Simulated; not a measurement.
# Cl replacing H on Si(111): surface dipole against coverage (PBE, PAW set soft_1)

Each Cl that replaces an H shifts the vacuum level above Si(111). What is the shift at the coverage left out?

All values are computed: unnamed code, PBE, plane waves, PAW set soft_1, scalar-relativistic unless marked; slabs or sheets with vacuum, the vacuum level from the planar mean of the electrostatic potential. 2×2 cells, hydrogen on the lower face and on the other top atoms.

| groups in the cell | upper less lower face (eV) | shift a group (eV) |
| --- | --- | --- |
| 1 | +0.52 | +0.52 |
| 2 | +0.83 | +0.41 |
| 3 | ? | ? |
| 4 | +1.17 | +0.29 |

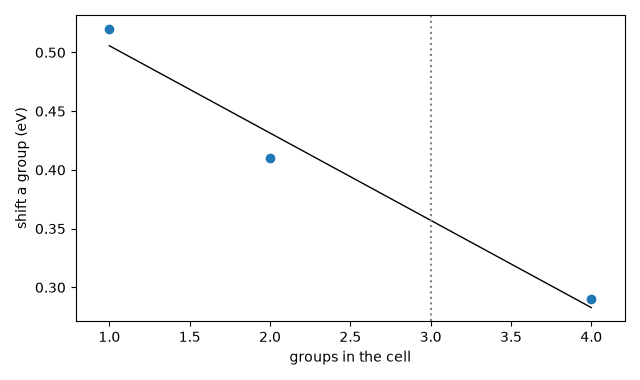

The shown rows (points), the fit (line) and the place of the withheld row (dotted).

**Fit.** A least-squares line through the shown values, as rounded, is shift a group = 0.58 − 0.0743 × groups; it misses them by 0.02 eV at most. The fit misses the rows by 0.01 eV on average, and their plain mean by 0.08 eV, so the fit does better. A shift a group that shrinks with coverage is depolarisation: each dipole feels the opposing field of its neighbours.

**The withheld row.** The prediction is 0.58 − 0.0743 × (3) = 0.36 eV. The run gave upper less lower face +1.03 eV, shift a group +0.34 eV. The miss in shift a group is -0.02 eV, within the scatter of the fitted rows. The mean of the shown rows would have missed by -0.07 eV.

One arrangement a coverage.

Wall times in the study that this comes from, which may hold more runs than are used here (PBE, 32 atoms, k-mesh 3×3×1, cutoff 420 eV), on shared hosts:

| run | formula | hardware | wall time |
| --- | --- | --- | --- |
| relaxation of atoms | Si24H7Cl | 4 threads of Intel Xeon at 2.50GHz (Skylake/Cascade Lake) | 2.7 min |
| SCF, states at listed k-points and DOS | Si24H7Cl | 4 threads of Intel Xeon at 2.50GHz (Skylake/Cascade Lake) | 6.7 min |
| relaxation of atoms | Si12H3Cl | 4 threads of Intel Xeon at 2.50GHz (Skylake/Cascade Lake) | 2 min |
| SCF, states at listed k-points and DOS | Si12H3Cl | 4 threads of Intel Xeon at 2.50GHz (Skylake/Cascade Lake) | 6.8 min |
| relaxation of atoms | Si24H5Cl3 | 4 threads of Intel Xeon at 2.70GHz | 46 s |
| SCF, states at listed k-points and DOS | Si24H5Cl3 | 4 threads of Intel Xeon at 2.70GHz | 3.5 min |
| relaxation of atoms | Si6HCl | 4 threads of Arm Neoverse V1 | 29 s |
| SCF, states at listed k-points and DOS | Si6HCl | 4 threads of Arm Neoverse V1 | 4.9 min |
